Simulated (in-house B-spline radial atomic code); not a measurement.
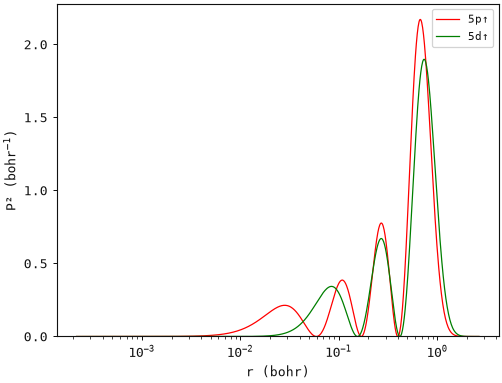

System: the uranium ion U²³⁺, configuration [Xe] 4f14 5d1 (high spin). Method: scalar-relativistic (spin-free one-electron X2C) AM05, spin-polarised, spherical fractional occupations, Fermi nucleus, basis-set limit; computed with an in-house B-spline radial code. Radial functions and radii carry no picture-change correction.

The plot shows the radial probability densities P² of 5d up and 5p up.

**Describe it and give its main numbers.**

5p up: outer maximum at 0.676 bohr, ⟨r⟩ = 0.694 bohr, 3 nodes, eigenvalue −692.0 eV; 5d up: outer maximum at 0.739 bohr, ⟨r⟩ = 0.763 bohr, 2 nodes, eigenvalue −566.4 eV.

Time and hardware: the calculation behind this took 0.22 s of wall time on one thread (processor not recorded).
